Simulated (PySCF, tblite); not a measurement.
# C₃H₂F₆O: changes of charge

Aim: compute the changes of charge of C₃H₂F₆O (`OC(C(F)(F)F)C(F)(F)F`).

Computed with tblite 0.8.0 and PySCF 2.14.0 and routines of our own; the level stands in each step. Atoms count from 0.

## Step 1: The starting structure

12 atoms, charge 0, multiplicity 1; geometry from: start built from the parent or by distance geometry.

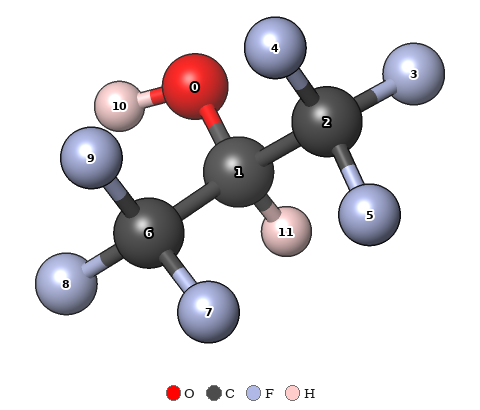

The starting geometry (oxygen red, carbon dark grey, fluorine light blue, hydrogen pink).

## Step 2: Relaxing the molecule with GFN2-xTB

The job: settings as JSON, then the geometry in Å.

```
{"job": {"kind": "relax", "xc": "GFN2-xTB", "basis": "xTB"}, "charge": 0, "multiplicity": 1}
O      0.040600     1.696900    -0.149700
C      0.033000     0.346100    -0.429900
C      1.322700    -0.330500     0.126400
F      2.391800     0.270200    -0.501900
F      1.359900    -0.287500     1.511600
F      1.246500    -1.649500    -0.278400
C     -1.140700    -0.393900     0.170000
F     -0.951900    -1.733500    -0.168900
F     -2.349500     0.078000    -0.254900
F     -1.154000    -0.310100     1.583900
H     -0.870400     2.097200    -0.150000
H      0.074400     0.215100    -1.510300
```

Started as:

```
$ OMP_NUM_THREADS=1 python redox_run.py task.json out
```

One launch serves the whole session: the jobs run in the order shown.

Output:

```text
step      E/eV     max force
  0   -1085.01592    2.649
  1   -1085.44379    1.573
  2   -1085.62564    1.141
  3   -1085.66861    0.647
  4   -1085.69788    0.429
  5   -1085.71301    0.495
  6   -1085.73870    0.411
  7   -1085.75119    0.273
  8   -1085.75905    0.219
  9   -1085.76438    0.181
 10   -1085.76966    0.178
 11   -1085.77420    0.185
 12   -1085.77849    0.174
 13   -1085.78229    0.161
 14   -1085.78498    0.140
 15   -1085.78654    0.088
 16   -1085.78749    0.081
 17   -1085.78824    0.089
 18   -1085.78897    0.084
 19   -1085.78974    0.086
 20   -1085.79054    0.074
 21   -1085.79115    0.062
 22   -1085.79146    0.043
 23   -1085.79162    0.037
 24   -1085.79175    0.040
 25   -1085.79193    0.043
 26   -1085.79215    0.045
 27   -1085.79235    0.041
 28   -1085.79253    0.034
 29   -1085.79269    0.030
 30   -1085.79286    0.041
 31   -1085.79305    0.041
 32   -1085.79326    0.049
 33   -1085.79349    0.047
 34   -1085.79370    0.035
 35   -1085.79390    0.033
 36   -1085.79408    0.041
 37   -1085.79428    0.049
 38   -1085.79447    0.042
 39   -1085.79461    0.032
 40   -1085.79474    0.033
 41   -1085.79487    0.040
 42   -1085.79501    0.045
 43   -1085.79512    0.027
 44   -1085.79519    0.018
 45   -1085.79524    0.020
 46   -1085.79528    0.025
 47   -1085.79533    0.025
 48   -1085.79541    0.022
 49   -1085.79550    0.029
 50   -1085.79559    0.043
 51   -1085.79573    0.045
 52   -1085.79588    0.050
 53   -1085.79604    0.043
 54   -1085.79618    0.034
 55   -1085.79631    0.038
 56   -1085.79643    0.029
 57   -1085.79654    0.031
 58   -1085.79662    0.023
 59   -1085.79670    0.028
 60   -1085.79679    0.035
 61   -1085.79692    0.040
 62   -1085.79712    0.040
 63   -1085.79733    0.043
 64   -1085.79746    0.047
 65   -1085.79752    0.018
 66   -1085.79758    0.018
 67   -1085.79761    0.014
 68   -1085.79765    0.013
 69   -1085.79768    0.016
 70   -1085.79775    0.023
 71   -1085.79785    0.027
 72   -1085.79800    0.030
 73   -1085.79818    0.033
 74   -1085.79843    0.037
 75   -1085.79870    0.042
 76   -1085.79898    0.056
 77   -1085.79925    0.033
 78   -1085.79939    0.056
 79   -1085.79951    0.025
 80   -1085.79957    0.015
 81   -1085.79963    0.015
 82   -1085.79964    0.005
```

Along the way: (not every step is listed)

| step | energy from step 0 (eV) | largest force (eV/Å) |
| --- | --- | --- |
| 0 | 0.0000 | 2.6494 |
| 1 | -0.4279 | 1.5727 |
| 2 | -0.6097 | 1.1413 |
| 3 | -0.6527 | 0.6469 |
| 4 | -0.6820 | 0.4292 |
| 5 | -0.6971 | 0.4951 |
| 6 | -0.7228 | 0.4106 |
| 7 | -0.7353 | 0.2735 |
| 8 | -0.7431 | 0.2192 |
| 14 | -0.7691 | 0.1397 |
| 20 | -0.7746 | 0.0736 |
| 26 | -0.7762 | 0.0449 |
| 32 | -0.7773 | 0.0489 |
| 38 | -0.7785 | 0.0419 |
| 44 | -0.7793 | 0.0176 |
| 50 | -0.7797 | 0.0429 |
| 56 | -0.7805 | 0.0295 |
| 62 | -0.7812 | 0.0403 |
| 68 | -0.7817 | 0.0130 |
| 74 | -0.7825 | 0.0366 |
| 77 | -0.7833 | 0.0332 |
| 78 | -0.7835 | 0.0560 |
| 79 | -0.7836 | 0.0255 |
| 80 | -0.7836 | 0.0149 |
| 81 | -0.7837 | 0.0152 |
| 82 | -0.7837 | 0.0051 |

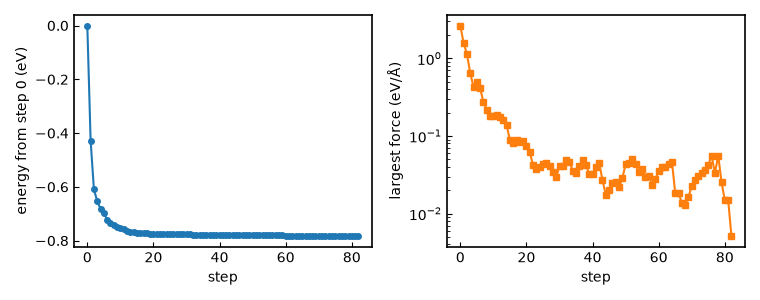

Energy and largest force along the relaxation.

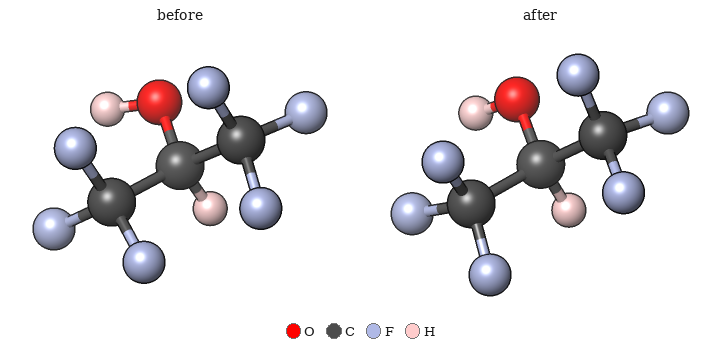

The geometry before (left) and after (right).

Distances of close pairs at the start and the end, largest changes first:

| bond | before (Å) | after (Å) | change (Å) |
| --- | --- | --- | --- |
| C6–F9 | 1.416 | 1.327 | -0.090 |
| C6–F7 | 1.395 | 1.333 | -0.062 |
| C2–F4 | 1.386 | 1.325 | -0.061 |
| C2–F3 | 1.378 | 1.332 | -0.046 |
| C2–F5 | 1.382 | 1.337 | -0.045 |
| C1–C6 | 1.512 | 1.545 | +0.034 |
| O0–H10 | 0.995 | 0.967 | -0.028 |
| C6–F8 | 1.365 | 1.344 | -0.021 |

The next job starts from the end point, and lists it.

## Step 3: Harmonic vibrations with GFN2-xTB

The job: settings as JSON, then the geometry in Å.

```
{"job": {"kind": "ir", "xc": "GFN2-xTB", "basis": "xTB"}, "charge": 0, "multiplicity": 1}
O      0.015195     1.647810    -0.041928
C      0.033850     0.308155    -0.397440
C      1.354439    -0.279176     0.137786
F      2.391284     0.237653    -0.520069
F      1.535132    -0.041424     1.429060
F      1.399025    -1.603568    -0.041535
C     -1.180900    -0.455750     0.176232
F     -1.326717    -1.653141    -0.390070
F     -2.295643     0.244636    -0.094613
F     -1.135089    -0.625452     1.491181
H     -0.813615     2.068645    -0.309910
H      0.025433     0.150240    -1.490747
```

Output:

```text
mode    cm-1     km/mol
  1      28.8      0.01
  2      62.6      1.50
  3     123.3      2.23
  4     195.4      1.19
  5     220.6      3.66
  6     267.4     20.77
  7     300.1    132.50
  8     311.6      2.37
  9     333.1     34.19
 10     420.0     15.50
 11     461.9     40.01
 12     473.7     14.42
 13     490.0      5.63
 14     558.7      3.09
 15     608.7     62.79
 16     666.5     24.40
 17     817.9     22.04
 18     863.5     27.09
 19    1040.1    201.13
 20    1076.2     27.60
 21    1107.7    307.40
 22    1118.1    431.74
 23    1136.5    176.89
 24    1149.8    239.82
 25    1198.3    265.73
 26    1213.5     26.01
 27    1271.0     29.93
 28    1321.0     71.06
 29    2857.5     16.82
 30    3485.0     51.39
ZPE 150.601  H(298)-E 178.820  G(298)-E 58.790 kJ/mol  S 402.58 J/(mol K)
```

Which atoms move in the most intense modes:

| cm⁻¹ | km/mol | atoms |
| --- | --- | --- |
| 300 | 132.5 | H10 59 % |
| 1040 | 201.1 | C6 38 %, C2 17 %, H11 15 %, F8 12 % |
| 1108 | 307.4 | C2 48 %, C6 26 %, F3 11 % |
| 1118 | 431.7 | C6 42 %, C2 23 %, F7 13 % |
| 1136 | 176.9 | C2 25 %, C1 22 %, H10 17 %, O0 13 % |
| 1150 | 239.8 | C6 36 %, C1 17 %, C2 15 %, O0 11 % |
| 1198 | 265.7 | C2 33 %, C6 20 %, C1 15 %, H11 12 % |
| 1321 | 71.1 | C1 31 %, H10 30 %, H11 26 % |

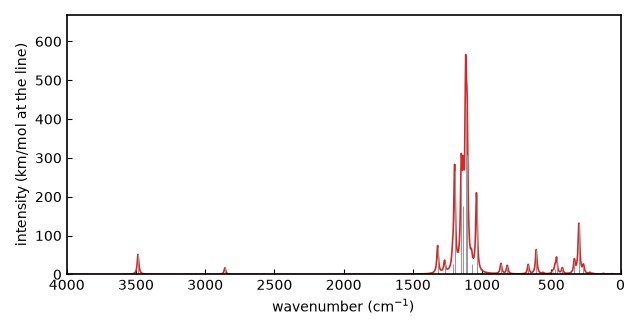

The infrared spectrum from these modes, unscaled. Lines are broadened to a width of 14 cm⁻¹ (Lorentzian).

## Step 4: Geometry optimisation at PBE0-D3(BJ)/def2-SVP

Settings changed since step 3:

```diff
@@ -1,2 +1,2 @@
-{"job": {"kind": "ir", "xc": "GFN2-xTB", "basis": "xTB"}, "charge": 0, "multiplicity": 1}
+{"job": {"xc": "PBE0", "basis": "def2-SVP", "d3": "d3bj", "grid": 1, "kind": "geom"}, "charge": 0, "multiplicity": 1}
 O      0.015195     1.647810    -0.041928
```

Output:

```text
step   0  E = -788.45499083  max force = 0.010076
step   1  E = -788.45422187  max force = 0.020002
step   2  E = -788.45567506  max force = 0.005732
step   3  E = -788.45601792  max force = 0.002133
step   4  E = -788.45613798  max force = 0.000967
step   5  E = -788.45620096  max force = 0.001600
step   6  E = -788.45621708  max force = 0.001596
step   7  E = -788.45622226  max force = 0.000594
step   8  E = -788.45622398  max force = 0.000232
optimisation converged
```

Wall time 2.5 min (1 thread of Arm Neoverse N1, shared host); peak memory 0.61 GiB.

Relaxation path: (the energy doesn't fall at every step)

| step | energy from step 0 (eV) | largest force component (eV/Å) |
| --- | --- | --- |
| 0 | 0.0000 | 0.5181 |
| 1 | 0.0209 | 1.0285 |
| 2 | -0.0186 | 0.2948 |
| 3 | -0.0279 | 0.1097 |
| 4 | -0.0312 | 0.0497 |
| 5 | -0.0329 | 0.0823 |
| 6 | -0.0334 | 0.0821 |
| 7 | -0.0335 | 0.0305 |
| 8 | -0.0336 | 0.0119 |

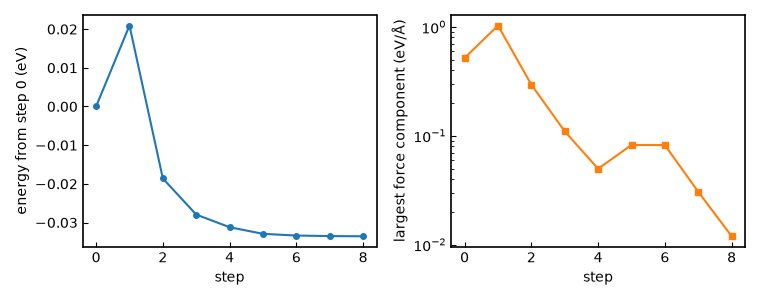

Energy and largest force along the relaxation.

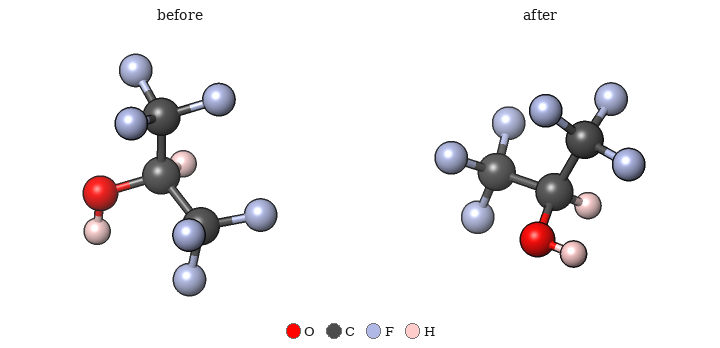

Before and after, at one scale.

Close pairs (by a distance rule), those that changed most:

| bond | before (Å) | after (Å) | change (Å) |
| --- | --- | --- | --- |
| C1–C6 | 1.545 | 1.532 | -0.014 |
| C1–C2 | 1.541 | 1.528 | -0.014 |
| C6–F7 | 1.333 | 1.328 | -0.004 |
| C2–F5 | 1.337 | 1.333 | -0.004 |
| O0–H10 | 0.967 | 0.964 | -0.004 |
| C2–F3 | 1.332 | 1.329 | -0.003 |
| O0–C1 | 1.386 | 1.383 | -0.003 |
| C1–H11 | 1.105 | 1.108 | +0.003 |

The next job starts from the end point, and lists it.

| at the end point | value |
| --- | --- |
| point group (found at 0.08 Å tolerance) | C1 |
| rotational constants (GHz, main isotopes) | 2.127, 1.065, 0.942 |
| dipole moment (D) | 2.43 |

## Step 5: Single point (C3H2F6O): PBE0-D3(BJ)/ma-def2-SVP

Geometry: PBE0-D3(BJ)/def2-SVP.

The job: settings as JSON, then the geometry in Å.

```
{"job": {"kind": "sp", "xc": "PBE0", "basis": "ma-def2-SVP", "d3": "d3bj", "grid": 2}, "charge": 0, "multiplicity": 1}
O     -1.238810     0.254237     1.016672
C     -0.458233    -0.021064    -0.091436
C      0.216037     1.287774    -0.499109
F     -0.704328     2.155991    -0.906133
F      0.886202     1.834377     0.503510
F      1.061684     1.077316    -1.508318
C      0.535971    -1.147126     0.207962
F      1.123078    -1.590324    -0.897781
F     -0.148583    -2.168561     0.747263
F      1.473384    -0.790132     1.073006
H     -1.701574    -0.550954     1.274043
H     -1.038656    -0.352371    -0.974758
```

Output:

```text
coarse grid: 12104 points
cycle   1  E = -788.1158925245  dE =  1.878e+00  |g| = 1.232e+00  |ddm| = 4.205e+00
cycle   2  E = -787.8049605211  dE =  3.109e-01  |g| = 1.868e+00  |ddm| = 3.042e+00
cycle   3  E = -788.3816911288  dE = -5.767e-01  |g| = 8.961e-02  |ddm| = 1.902e+00
cycle   4  E = -788.3827521717  dE = -1.061e-03  |g| = 5.018e-02  |ddm| = 1.441e-01
cycle   5  E = -788.3832003353  dE = -4.482e-04  |g| = 1.261e-02  |ddm| = 5.769e-02
cycle   6  E = -788.3832238022  dE = -2.347e-05  |g| = 3.437e-03  |ddm| = 1.448e-02
cycle   7  E = -788.3832260827  dE = -2.280e-06  |g| = 4.097e-04  |ddm| = 4.195e-03
final grid: 125200 points
cycle   8  E = -788.4898536211  dE = -4.194e-05  |g| = 8.716e-03  |ddm| = 5.455e-02
cycle   9  E = -788.4898390752  dE =  1.455e-05  |g| = 1.275e-02  |ddm| = 2.027e-02
cycle  10  E = -788.4898673640  dE = -2.829e-05  |g| = 4.258e-04  |ddm| = 1.196e-02
cycle  11  E = -788.4898673924  dE = -2.844e-08  |g| = 2.362e-04  |ddm| = 8.006e-04
cycle  12  E = -788.4898674024  dE = -9.983e-09  |g| = 6.783e-05  |ddm| = 3.099e-04
converged SCF energy = -788.4898674024
```

It took 19 s on 1 thread of Arm Neoverse N1, shared host; peak memory 0.64 GiB.

## Step 6: Single point (C₃H₂F₆O+ (doublet)): PBE0-D3(BJ)/ma-def2-SVP

Geometry: PBE0-D3(BJ)/def2-SVP, that of another charge or spin state.

Settings changed since step 5:

```diff
@@ -1,2 +1,2 @@
-{"job": {"kind": "sp", "xc": "PBE0", "basis": "ma-def2-SVP", "d3": "d3bj", "grid": 2}, "charge": 0, "multiplicity": 1}
+{"job": {"kind": "sp", "xc": "PBE0", "basis": "ma-def2-SVP", "d3": "d3bj", "grid": 2}, "charge": 1, "multiplicity": 2}
 O     -1.238810     0.254237     1.016672
```

Output:

```text
final grid: 125200 points
cycle   1  E = -787.5060206338  dE =  4.524e-01  |g| = 1.030e+00  |ddm| = 1.628e+00
cycle   2  E = -784.6698742181  dE =  2.836e+00  |g| = 2.343e+00  |ddm| = 6.207e+00
cycle   3  E = -787.9808586153  dE = -3.311e+00  |g| = 3.677e-01  |ddm| = 5.930e+00
cycle   4  E = -787.9928400668  dE = -1.198e-02  |g| = 3.493e-01  |ddm| = 6.706e-01
cycle   5  E = -788.0362818614  dE = -4.344e-02  |g| = 1.086e-01  |ddm| = 2.789e-01
cycle   6  E = -788.0397717427  dE = -3.490e-03  |g| = 6.579e-02  |ddm| = 1.049e-01
cycle   7  E = -788.0414965792  dE = -1.725e-03  |g| = 2.020e-02  |ddm| = 8.523e-02
cycle   8  E = -788.0416513543  dE = -1.548e-04  |g| = 6.256e-03  |ddm| = 2.815e-02
cycle   9  E = -788.0416664673  dE = -1.511e-05  |g| = 3.218e-03  |ddm| = 9.847e-03
cycle  10  E = -788.0416709895  dE = -4.522e-06  |g| = 1.757e-03  |ddm| = 4.973e-03
cycle  11  E = -788.0416725063  dE = -1.517e-06  |g| = 7.584e-04  |ddm| = 2.967e-03
cycle  12  E = -788.0416728597  dE = -3.534e-07  |g| = 2.096e-04  |ddm| = 1.889e-03
cycle  13  E = -788.0416728964  dE = -3.671e-08  |g| = 5.968e-05  |ddm| = 5.841e-04
cycle  14  E = -788.0416729043  dE = -7.825e-09  |g| = 2.879e-05  |ddm| = 2.307e-04
converged SCF energy = -788.0416729043
```

Wall time 53 s (1 thread of Arm Neoverse N1, shared host); peak memory 0.71 GiB.

## Step 7: Optimising the geometry with GFN2-xTB

This step treats C3H2F6O+ (doublet), labelled `[OH+]C(C(F)(F)F)C(F)(F)F` (the label fixes atoms and charge, not where charge and spin sit).

The job: settings as JSON, then the geometry in Å.

```
{"job": {"kind": "relax", "xc": "GFN2-xTB", "basis": "xTB"}, "charge": 1, "multiplicity": 2}
O     -1.222600     0.248100     1.011400
C     -0.469000    -0.012400    -0.114500
C      0.233500     1.280200    -0.495900
F     -0.706800     2.170600    -0.926700
F      0.883000     1.830500     0.514800
F      1.050700     1.075600    -1.517100
C      0.536400    -1.141300     0.197000
F      1.134500    -1.581300    -0.892800
F     -0.139600    -2.175400     0.746000
F      1.464000    -0.792800     1.078300
H     -1.708500    -0.554900     1.267200
H     -1.047100    -0.359100    -0.974900
```

Output:

```text
step      E/eV     max force
  0   -1068.76140    3.061
  1   -1069.00414    1.218
  2   -1069.06824    0.806
  3   -1069.10350    0.689
  4   -1069.13075    0.562
  5   -1069.15433    0.491
  6   -1069.18641    0.544
  7   -1069.21413    0.553
  8   -1069.23344    0.385
  9   -1069.24651    0.349
 10   -1069.26956    0.345
 11   -1069.29380    0.458
 12   -1069.31104    0.499
 13   -1069.31020    0.838
 14   -1069.32905    0.222
 15   -1069.33499    0.160
 16   -1069.34175    0.172
 17   -1069.34468    0.178
 18   -1069.34767    0.156
 19   -1069.34920    0.120
 20   -1069.35044    0.074
 21   -1069.35106    0.066
 22   -1069.35151    0.044
 23   -1069.35175    0.035
 24   -1069.35188    0.027
 25   -1069.35197    0.025
 26   -1069.35205    0.026
 27   -1069.35212    0.023
 28   -1069.35218    0.021
 29   -1069.35223    0.020
 30   -1069.35229    0.023
 31   -1069.35236    0.023
 32   -1069.35243    0.026
 33   -1069.35249    0.024
 34   -1069.35254    0.024
 35   -1069.35259    0.020
 36   -1069.35266    0.026
 37   -1069.35276    0.043
 38   -1069.35291    0.051
 39   -1069.35310    0.047
 40   -1069.35329    0.039
 41   -1069.35344    0.032
 42   -1069.35356    0.033
 43   -1069.35368    0.033
 44   -1069.35386    0.041
 45   -1069.35406    0.038
 46   -1069.35423    0.036
 47   -1069.35435    0.032
 48   -1069.35444    0.027
 49   -1069.35453    0.029
 50   -1069.35461    0.025
 51   -1069.35473    0.027
 52   -1069.35487    0.032
 53   -1069.35499    0.028
 54   -1069.35505    0.020
 55   -1069.35508    0.012
 56   -1069.35509    0.010
 57   -1069.35512    0.011
 58   -1069.35514    0.014
 59   -1069.35519    0.021
 60   -1069.35524    0.021
 61   -1069.35530    0.017
 62   -1069.35534    0.014
 63   -1069.35538    0.016
 64   -1069.35543    0.023
 65   -1069.35549    0.024
 66   -1069.35556    0.023
 67   -1069.35562    0.019
 68   -1069.35567    0.015
 69   -1069.35569    0.010
 70   -1069.35571    0.011
 71   -1069.35574    0.011
 72   -1069.35576    0.015
 73   -1069.35579    0.017
 74   -1069.35583    0.016
 75   -1069.35588    0.022
 76   -1069.35593    0.016
 77   -1069.35596    0.016
 78   -1069.35597    0.006
```

Relaxation path: (not every step is listed)

| step | energy from step 0 (eV) | largest force (eV/Å) |
| --- | --- | --- |
| 0 | 0.0000 | 3.0614 |
| 1 | -0.2427 | 1.2185 |
| 2 | -0.3068 | 0.8060 |
| 3 | -0.3421 | 0.6886 |
| 4 | -0.3693 | 0.5619 |
| 5 | -0.3929 | 0.4911 |
| 6 | -0.4250 | 0.5439 |
| 7 | -0.4527 | 0.5527 |
| 8 | -0.4720 | 0.3848 |
| 14 | -0.5676 | 0.2216 |
| 20 | -0.5890 | 0.0738 |
| 26 | -0.5906 | 0.0263 |
| 32 | -0.5910 | 0.0259 |
| 38 | -0.5915 | 0.0505 |
| 44 | -0.5925 | 0.0406 |
| 50 | -0.5932 | 0.0247 |
| 56 | -0.5937 | 0.0104 |
| 62 | -0.5939 | 0.0144 |
| 68 | -0.5943 | 0.0148 |
| 73 | -0.5944 | 0.0170 |
| 74 | -0.5944 | 0.0158 |
| 75 | -0.5945 | 0.0220 |
| 76 | -0.5945 | 0.0163 |
| 77 | -0.5946 | 0.0157 |
| 78 | -0.5946 | 0.0059 |

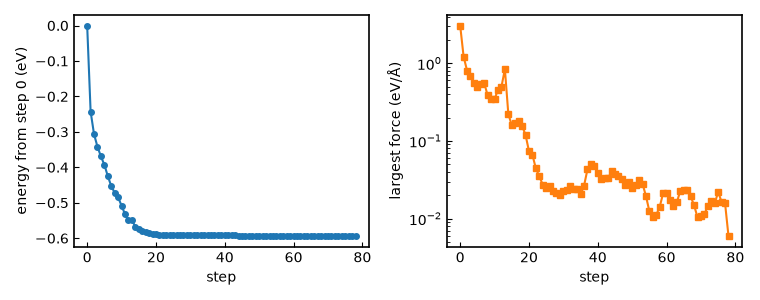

Energy and force, step by step.

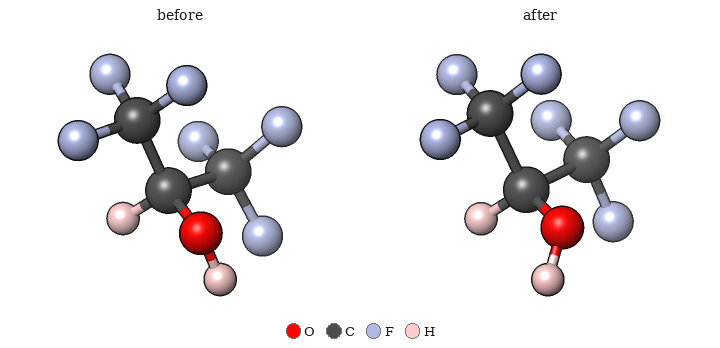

Before and after, at one scale.

Close pairs (by a distance rule), those that changed most:

| bond | before (Å) | after (Å) | change (Å) |
| --- | --- | --- | --- |
| C1–C2 | 1.520 | 1.641 | +0.121 |
| C1–C6 | 1.543 | 1.642 | +0.098 |
| O0–C1 | 1.380 | 1.323 | -0.057 |
| C2–F3 | 1.365 | 1.316 | -0.049 |
| C6–F8 | 1.352 | 1.316 | -0.036 |
| C6–F9 | 1.326 | 1.302 | -0.024 |
| C2–F4 | 1.321 | 1.302 | -0.019 |
| C2–F5 | 1.324 | 1.308 | -0.016 |

The final coordinates are the input of the step that follows.

## Step 8: Harmonic vibrations with GFN2-xTB

The job: settings as JSON, then the geometry in Å.

```
{"job": {"kind": "ir", "xc": "GFN2-xTB", "basis": "xTB"}, "charge": 1, "multiplicity": 2}
O     -1.160075     0.123954     1.098890
C     -0.523172    -0.102313    -0.038305
C      0.241273     1.269121    -0.515911
F     -0.746908     2.104098    -0.757222
F      1.015314     1.722006     0.427969
F      0.913018     1.032585    -1.613160
C      0.677562    -1.192688     0.215962
F      1.330249    -1.387597    -0.900745
F      0.032726    -2.285914     0.563019
F      1.471501    -0.795246     1.168146
H     -2.127083    -0.036539     1.141063
H     -1.115836    -0.463676    -0.896839
```

Output:

```text
mode    cm-1     km/mol
  1      25.7      0.11
  2      69.7      5.86
  3     134.9      6.56
  4     197.6      0.21
  5     227.3      1.41
  6     256.2      7.56
  7     282.3      2.36
  8     297.8      6.56
  9     401.9    519.07
 10     408.0     18.06
 11     457.5     33.97
 12     475.6     14.16
 13     484.5    110.82
 14     531.2      6.08
 15     602.4     29.16
 16     651.7     43.55
 17     706.8    123.83
 18     737.4     10.24
 19     949.0    399.13
 20    1010.0     36.52
 21    1085.7      7.30
 22    1111.7    271.61
 23    1146.2     68.38
 24    1167.9    299.70
 25    1197.1      6.73
 26    1203.8    246.34
 27    1259.9    251.86
 28    1294.8     34.26
 29    2877.8      8.04
 30    3253.9    373.36
ZPE 146.582  H(298)-E 175.019  G(298)-E 53.021 kJ/mol  S 409.18 J/(mol K)
```

The strongest bands and the atoms that carry them (share of the mass-weighted mode):

| cm⁻¹ | km/mol | atoms |
| --- | --- | --- |
| 402 | 519.1 | H10 76 % |
| 707 | 123.8 | C1 37 %, C6 15 %, C2 15 % |
| 949 | 399.1 | C6 18 %, C2 18 %, F8 11 %, F3 11 % |
| 1112 | 271.6 | H10 71 %, H11 17 % |
| 1168 | 299.7 | C6 37 %, C2 35 % |
| 1204 | 246.3 | C6 31 %, C2 28 % |
| 1260 | 251.9 | O0 34 %, H11 30 %, C1 24 % |
| 3254 | 373.4 | H10 94 % |

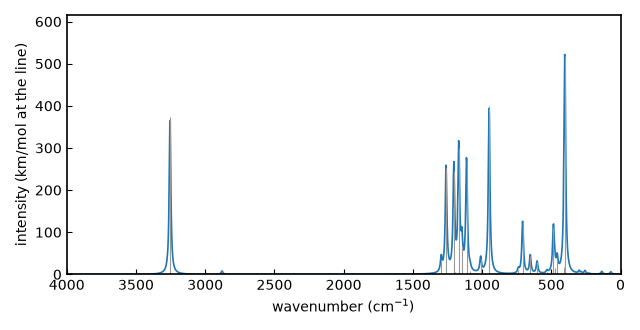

The infrared spectrum from these modes, unscaled. Lines are broadened to a width of 14 cm⁻¹ (Lorentzian).

(Continued in part 2 of 2.)
